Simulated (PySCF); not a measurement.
# NMR shielding calculation, with input and output: C$_{4}$H$_{7}$F$_{3}$NO (charge +1)

- system: C$_{4}$H$_{7}$F$_{3}$NO, charge +1, SMILES C[N+](C)=C(O)C(F)(F)F
- method: GIAO PBE0/pcSseg-1 NMR shielding, non-relativistic, gas phase (PySCF 2.14.0)

The geometry comes from this level: PBE0-D3(BJ)/def2-SVP. Figures and captions count atoms from 1; the log counts them from 0 in places.

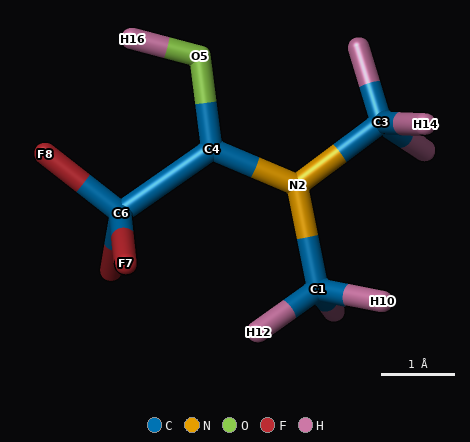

**Figure 1.** The input geometry (stick view, seen on its broad side; atoms are numbered from 1 in the order of the input). Bond lengths as drawn: C–C 1.55 Å, C–F 1.31 to 1.33 Å, C–H 1.09 to 1.10 Å, C–N 1.29 to 1.47 Å, C–O 1.29 Å and H–O 0.97 Å.

**The input**
```
{"job": {"kind": "nmr", "xc": "PBE0", "basis": "pcSseg-1", "pop": false}, "charge": 1, "multiplicity": 1}
C     -0.775946     0.969388    -0.813868
N     -0.476384    -0.179585     0.043923
C     -1.646326    -0.918903     0.526139
C      0.719297    -0.550696     0.367719
O      0.894471    -1.572506     1.139981
C      1.984947     0.181500    -0.139648
F      2.013931     1.412934     0.324150
F      3.037344    -0.485499     0.319162
F      2.009542     0.190877    -1.454294
H     -1.597099     1.529962    -0.348086
H     -1.099981     0.604916    -1.799172
H      0.084216     1.634095    -0.925345
H     -1.348115    -1.882708     0.948842
H     -2.156156    -0.316862     1.292892
H     -2.326035    -1.074111    -0.322261
H      1.839152    -1.761787     1.288478
```

The first line tells a small driver script what to run in PySCF; the rest is the geometry in Å.

Hardware: 1 CPU thread, shared host.

Launch command:
```bash
OMP_NUM_THREADS=1 python <driver script> task.json out
```

**Log**
```
coarse grid: 14096 points
cycle   1  E = -584.9432547984  dE =  1.927e+00  |g| = 1.077e+00  |ddm| = 3.449e+00
cycle   2  E = -584.6199873818  dE =  3.233e-01  |g| = 1.794e+00  |ddm| = 1.564e+00
cycle   3  E = -585.1449970232  dE = -5.250e-01  |g| = 1.524e-01  |ddm| = 9.976e-01
cycle   4  E = -585.1472817023  dE = -2.285e-03  |g| = 1.121e-01  |ddm| = 1.648e-01
cycle   5  E = -585.1495713748  dE = -2.290e-03  |g| = 2.344e-02  |ddm| = 7.249e-02
cycle   6  E = -585.1496647159  dE = -9.334e-05  |g| = 7.354e-03  |ddm| = 1.569e-02
cycle   7  E = -585.1496745418  dE = -9.826e-06  |g| = 1.589e-03  |ddm| = 4.762e-03
final grid: 139448 points
cycle   8  E = -585.2270424387  dE = -4.560e-05  |g| = 9.217e-03  |ddm| = 2.919e-02
cycle   9  E = -585.2270195708  dE =  2.287e-05  |g| = 1.439e-02  |ddm| = 1.434e-02
cycle  10  E = -585.2270585636  dE = -3.899e-05  |g| = 2.099e-03  |ddm| = 9.343e-03
cycle  11  E = -585.2270594086  dE = -8.449e-07  |g| = 4.248e-04  |ddm| = 1.346e-03
cycle  12  E = -585.2270594353  dE = -2.670e-08  |g| = 1.605e-04  |ddm| = 2.977e-04
cycle  13  E = -585.2270594404  dE = -5.159e-09  |g| = 3.474e-05  |ddm| = 1.153e-04
cycle  14  E = -585.2270594407  dE = -2.644e-10  |g| = 7.644e-06  |ddm| = 3.016e-05
```

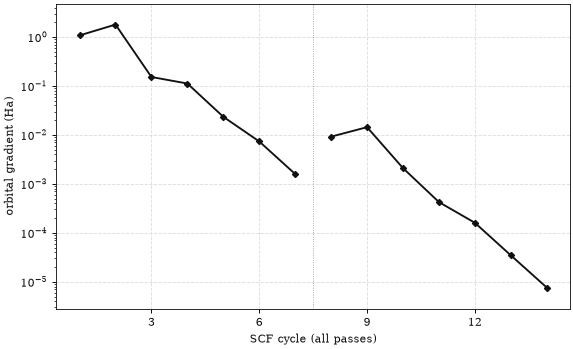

**Figure 2.** Convergence of the self-consistent field: orbital gradient against the SCF cycle. The dotted line marks the change from a coarse to the final integration grid. The first 7 cycles use a coarse grid, the final grid takes over at cycle 8, and the field converges after 14 cycles in all.

```
converged SCF energy = -585.2270594407

GIAO shielding tensors (ppm)
atom      isotropic    diamagn.    paramagn.     s11        s22        s33       span
  0 C      141.783     249.344    -107.561    121.317    122.996    181.037     59.720
  1 N       83.802     334.831    -251.029    -42.503     94.775    199.134    241.637
  2 C      142.642     247.126    -104.483    117.389    129.391    181.147     63.759
  3 C       17.606     254.121    -236.514    -56.929     12.434     97.314    154.243
  4 O      145.374     390.280    -244.906      0.727    159.477    275.918    275.191
  5 C       65.088     244.556    -179.468     44.446     70.753     80.064     35.618
  6 F      252.144     472.848    -220.703    188.274    244.173    323.986    135.712
  7 F      265.879     469.337    -203.458    199.263    256.863    341.512    142.249
  8 F      251.984     472.980    -220.996    187.141    248.648    320.164    133.023
  9 H       27.745      29.320      -1.575     23.458     26.037     33.740     10.281
 10 H       27.598      29.146      -1.548     24.419     24.599     33.776      9.357
 11 H       27.209      30.404      -3.196     21.734     29.017     30.875      9.141
 12 H       26.944      28.620      -1.676     21.565     27.189     32.078     10.514
 13 H       27.765      27.938      -0.173     23.771     25.144     34.381     10.610
 14 H       27.919      28.038      -0.119     23.544     26.088     34.124     10.580
 15 H       22.626      29.460      -6.833     14.769     23.925     29.185     14.416
```

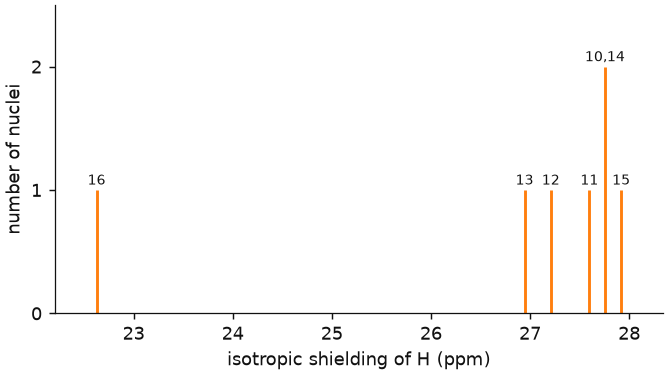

**Figure 3.** Isotropic shieldings of the hydrogen nuclei in this fixed geometry, labelled by atom number; shielding grows to the right, so chemical shift grows to the left. The least shielded is H16 (22.6 ppm), the most shielded H15 (27.9 ppm).

**Results in brief**

```json
{"quantity": "outcome", "value": "converged"}
{"quantity": "total energy", "value": "−585.227059 hartree"}
{"quantity": "HOMO", "value": "−14.10 eV"}
{"quantity": "LUMO", "value": "−6.76 eV"}
{"quantity": "isotropic shielding, C", "value": "17.6 to 142.6 ppm"}
{"quantity": "isotropic shielding, N", "value": "83.8 ppm"}
{"quantity": "isotropic shielding, O", "value": "145.4 ppm"}
{"quantity": "isotropic shielding, F", "value": "252.0 to 265.9 ppm"}
{"quantity": "isotropic shielding, H", "value": "22.6 to 27.9 ppm"}
{"quantity": "wall time", "value": "22 s"}
{"quantity": "peak memory", "value": "1.3 GiB"}
```

Hardware: one thread of Arm Neoverse V1. The machine was shared with other jobs.
